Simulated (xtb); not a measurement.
**A workflow on singlet CH5O2Sn−**

Aim: a structure relaxation (singlet CH5O2Sn−, GFN1-xTB), then vibrational wavenumbers (singlet CH5O2Sn−, GFN1-xTB) of CH5O2Sn. 

Program for the calculation: xtb 6.7.1.

2 further runs of the same task are left out: 2 set aside as unsound or not needed.

## (1) Starting point

The species is CH5O2Sn− (9 atoms), meant as a singlet with charge -1. SMILES of the parent species: `C[O][SnH][OH]`. The shape comes from a force field and isn't a relaxed structure. This is one conformer, not always the lowest. That shape belongs to the parent species and isn't relaxed for this state. The run starts from this shape.

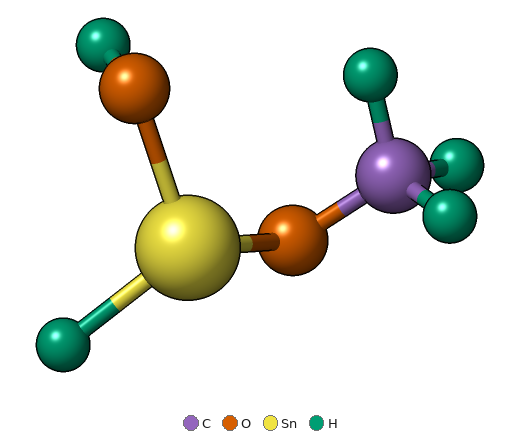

The structure, seen from a chosen angle (carbon purple, oxygen orange, tin yellow, hydrogen teal).

## (2) A geometry optimisation at GFN1-xTB (accuracy 3) (run 1)

detailed.inp

```
$chrg -1
$spin 0
$scc
   guess=sad
$end
```

mol.xyz

```xyz
9

C      0.08120000     0.92060000    -1.08120000
O      0.16870000    -0.43070000    -1.04820000
Sn     0.74710000    -0.90280000     0.77600000
O     -0.53480000    -0.37020000     2.09860000
H     -0.29790000     1.24970000    -2.12790000
H     -0.73910000     1.32480000    -0.37140000
H      1.03190000     1.46920000    -0.89110000
H      1.08390000    -2.61500000     0.87670000
H     -1.45260000    -0.69200000     1.75150000
```

The run is started by

```
$ xtb --acc 3 --input detailed.inp --gfn 1 -o vtight --json -- mol.xyz | tee mol.out
```

What it wrote:

```text
* xtb version 6.7.1
[...]
          :  # basis functions                  32          :
[...]
          :  # electrons                        26          :
[...]
          :  Hamiltonian                  GFN1-xTB          :
[...]
          :  net charge                         -1          :
          :  unpaired electrons                  0          :
[...]
   *** convergence criteria satisfied after 9 iterations ***
[...]
   *** GEOMETRY OPTIMIZATION CONVERGED AFTER 49 ITERATIONS ***
[...]
   *** convergence criteria satisfied after 3 iterations ***
[...]
         ::                     SUMMARY                     ::
         :::::::::::::::::::::::::::::::::::::::::::::::::::::
         :: total energy             -16.974864834476 Eh    ::
         :: gradient norm              0.000056871176 Eh/a0 ::
         :: HOMO-LUMO gap              5.532738244281 eV    ::
         ::.................................................::
         :: SCC energy               -17.048014763216 Eh    ::
         :: -> electrostatic           0.241901978196 Eh    ::
         :: repulsion energy           0.075368646149 Eh    ::
         :: dispersion energy         -0.002218717409 Eh    ::
         :: halogen bond corr.         0.000000000000 Eh    ::
         :: add. restraining           0.000000000000 Eh    ::
         :: total charge              -1.000000000000 e     ::
         :::::::::::::::::::::::::::::::::::::::::::::::::::::
[...]
        13        2.0000           -0.1927513              -5.2450 (HOMO)
        14                          0.0105731               0.2877 (LUMO)
[...]
     #   Z sym  total        # sym  WBO       # sym  WBO       # sym  WBO
 ---------------------------------------------------------------------------
     1   6 C    3.971 --     2 O    1.042     7 H    0.977     5 H    0.975
                             6 H    0.974
     2   8 O    1.921 --     1 C    1.042     3 Sn   0.763
     3  50 Sn   2.599 --     8 H    0.936     4 O    0.881     2 O    0.763
     4   8 O    1.841 --     9 H    0.930     3 Sn   0.881
     5   1 H    1.031 --     1 C    0.975
     6   1 H    1.025 --     1 C    0.974
     7   1 H    1.017 --     1 C    0.977
     8   1 H    0.965 --     3 Sn   0.936
     9   1 H    0.934 --     4 O    0.930
 ---------------------------------------------------------------------------
[...]
          | TOTAL ENERGY              -16.974864834476 Eh   |
          | GRADIENT NORM               0.000056871176 Eh/α |
          | HOMO-LUMO GAP               5.532738244281 eV   |
           -------------------------------------------------
[...]
```

Standard error:

```text
normal termination of xtb
```

It also wrote xtbopt.xyz:

```text
9
 energy: -16.974864834476 gnorm: 0.000056871176 xtb: 6.7.1
C            0.09128367156417        1.08377483175535       -1.36264045005339
O            0.31782044980960       -0.14229136861522       -0.79846999000314
Sn           1.00868494407301       -0.76183281687762        1.16558452214436
O           -0.59899068575479       -0.81192372243571        2.58267930208358
H            0.35498472246184        1.09041510012887       -2.44321810008755
H           -0.97575413720660        1.39046431499080       -1.30300934563623
H            0.67757138435496        1.90749261966208       -0.89689722141213
H            0.59999123509907       -2.47312646832660        0.57803941400205
H           -1.38719158440104       -1.32937249028187        2.46093186896226
```

It took 0.22 s on 1 thread of Intel Xeon 6975P-C (Granite Rapids), shared host.

Steps, from the record of the run:

```tsv
step	energy from the first frame kept (eV)
0	0.0000
2	-1.9430
4	-2.0402
6	-2.0796
8	-2.1003
10	-2.1110
12	-2.1134
14	-2.1149
16	-2.1153
18	-2.1166
20	-2.1175
22	-2.1179
24	-2.1184
26	-2.1189
28	-2.1192
30	-2.1194
32	-2.1197
34	-2.1201
36	-2.1203
38	-2.1205
40	-2.1207
42	-2.1208
44	-2.1208
46	-2.1208
48	-2.1208
```

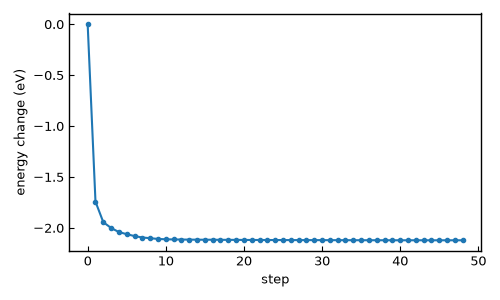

Energy along the run.

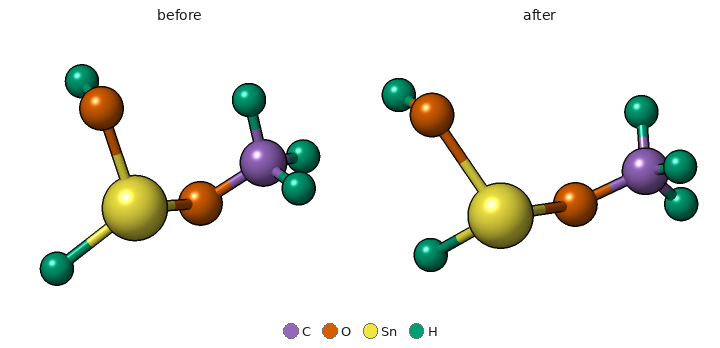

Before and after, at one scale.

After the run. Bond lengths: C1–O2 1.369 Å, O2–Sn3 2.172 Å, Sn3–O4 2.144 Å, C1–H5 1.112 Å, C1–H6 1.112 Å, C1–H7 1.113 Å, Sn3–H8 1.855 Å, O4–H9 0.951 Å. Some angles: C1–O2–Sn3 132.9°, O2–Sn3–O4 111.5°, O2–C1–H5 111.5°, O2–C1–H6 112.6°, O2–C1–H7 113.8°, O2–Sn3–H8 84.6°, O4–Sn3–H8 91.3°, Sn3–O4–H9 123.4°, H5–C1–H6 106.1°, H5–C1–H7 106.1°.

## (3) Anion: the harmonic vibrations at GFN1-xTB (accuracy 3) (run 2)

xtb.inp

```
$chrg -1
$spin 0
$scc
   guess=sad
$hess
   step=0.002
$end
```

start.xyz

```xyz
9
CH5O2Sn
C      0.09128     1.08378    -1.36264
O      0.31782    -0.14229    -0.79847
Sn     1.00868    -0.76183     1.16559
O     -0.59899    -0.81192     2.58268
H      0.35498     1.09041    -2.44322
H     -0.97575     1.39046    -1.30301
H      0.67757     1.90749    -0.89690
H      0.59999    -2.47313     0.57804
H     -1.38719    -1.32937     2.46093
```

The run is started by

```
$ xtb --hess --json --gfn 1 --acc 3 --input xtb.inp -P 1 -- start.xyz > xtb.out
```

What it wrote, cut to the lines that bear on the results:

```text
* xtb version 6.7.1
[...]
          :  # basis functions                  32          :
[...]
          :  # electrons                        26          :
[...]
          :  Hamiltonian                  GFN1-xTB          :
[...]
          :  net charge                         -1          :
          :  unpaired electrons                  0          :
[...]
   *** convergence criteria satisfied after 9 iterations ***
[...]
         ::                     SUMMARY                     ::
         :::::::::::::::::::::::::::::::::::::::::::::::::::::
         :: total energy             -16.974864833514 Eh    ::
         :: gradient norm              0.000061369623 Eh/a0 ::
         :: HOMO-LUMO gap              5.532725800101 eV    ::
         ::.................................................::
         :: SCC energy               -17.048015884475 Eh    ::
         :: -> electrostatic           0.241894380510 Eh    ::
         :: repulsion energy           0.075369768788 Eh    ::
         :: dispersion energy         -0.002218717826 Eh    ::
         :: halogen bond corr.         0.000000000000 Eh    ::
         :: add. restraining           0.000000000000 Eh    ::
         :: total charge              -1.000000000000 e     ::
         :::::::::::::::::::::::::::::::::::::::::::::::::::::
[...]
        13        2.0000           -0.1927508              -5.2450 (HOMO)
        14                          0.0105734               0.2877 (LUMO)
[...]
 projected vibrational frequencies (cm⁻¹)
eigval :       -0.00    -0.00    -0.00     0.00     0.00     0.00
eigval :       46.12    53.93    75.18   109.20   261.99   336.51
eigval :      368.14   451.93   522.10   578.53  1201.71  1218.82
eigval :     1227.89  1497.79  1530.32  1534.56  1644.77  2792.59
eigval :     2809.91  2839.03  3785.34
 reduced masses (amu)
   1: 14.85   2: 63.18   3: 96.02   4: 52.36   5: 78.89   6: 28.97   7: 14.24   8:  9.24
   9: 16.23  10: 19.49  11:  4.46  12: 29.50  13: 16.36  14: 11.04  15:  8.49  16:  3.83
[...]
          | TOTAL ENERGY              -16.974864833786 Eh   |
          | TOTAL ENTHALPY            -16.909328487396 Eh   |
          | TOTAL FREE ENERGY         -16.951876933398 Eh   |
          | GRADIENT NORM               0.000061738201 Eh/α |
[...]
```

Standard error:

```text
normal termination of xtb
```

It also wrote vibspectrum:

```text
$vibrational spectrum
#  mode     symmetry     wave number   IR intensity    selection rules
#                         cm**(-1)      (km*mol⁻¹)        IR
     1                      -0.00         0.00000          -
     2                      -0.00         0.00000          -
     3                      -0.00         0.00000          -
     4                       0.00         0.00000          -
     5                       0.00         0.00000          -
     6                       0.00         0.00000          -
     7        a             46.12         0.92864         YES
     8        a             53.93         0.81444         YES
     9        a             75.18        16.48536         YES
    10        a            109.20        28.79895         YES
    11        a            261.99       231.69995         YES
    12        a            336.51       283.74523         YES
    13        a            368.14       176.12891         YES
    14        a            451.93        12.88698         YES
    15        a            522.10       218.02919         YES
    16        a            578.53       119.69527         YES
    17        a           1201.71       224.51385         YES
    18        a           1218.82         5.51602         YES
    19        a           1227.89         6.81110         YES
    20        a           1497.79        29.63341         YES
    21        a           1530.32         1.42499         YES
    22        a           1534.56         0.35095         YES
    23        a           1644.77      1366.25346         YES
    24        a           2792.59       125.92225         YES
    25        a           2809.91       135.33716         YES
    26        a           2839.03       192.75192         YES
    27        a           3785.34         4.50513         YES
$end
```

Run time: 0.23 s. Hardware: 1 thread of Intel Xeon 6975P-C (Granite Rapids), shared host.

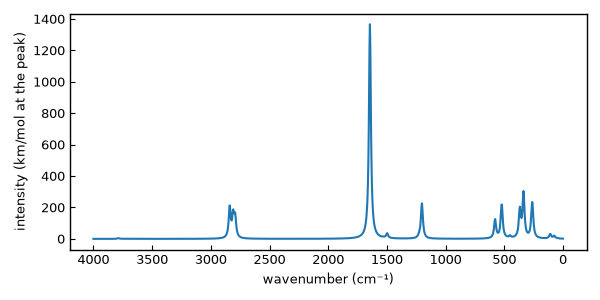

Harmonic infrared spectrum, unscaled, lines broadened by 10 cm⁻¹.

## (4) What came out

| quantity | value |
| --- | --- |
| run 1, GFN1-xTB: total energy at the end | -16.97486 Eh |
| run 1, GFN1-xTB: HOMO energy | -5.25 eV |
| run 1, GFN1-xTB: LUMO energy | 0.29 eV |
| run 1, GFN1-xTB: HOMO–LUMO gap | 5.53 eV |
| run 1, GFN1-xTB: dispersion energy | -5.83 kJ/mol |
| anion: total energy | -16.97486 Eh |
| anion: HOMO energy | -5.25 eV |
| anion: LUMO energy | 0.29 eV |
| anion: HOMO–LUMO gap | 5.53 eV |
| anion: dispersion energy | -5.83 kJ/mol |
| anion: lowest harmonic wavenumber | 46 cm⁻¹ |
| anion: highest harmonic wavenumber | 3785 cm⁻¹ |
| anion: zero-point energy | 148.9 kJ/mol |

In words: The optimisation (run 1, GFN1-xTB) took 49 steps and changed the energy by -2.121 eV. Mulliken charges (run 1, GFN1-xTB) run from -0.73 on O4 to +0.27 on H9. The accuracy setting (run 1, GFN1-xTB) is loose, so the last digits carry no meaning. All 21 modes (anion) are real, so the shape is a minimum at this level. Mulliken charges (anion) run from -0.73 on O4 to +0.27 on H9. The accuracy setting (anion) is loose, so the last digits carry no meaning.
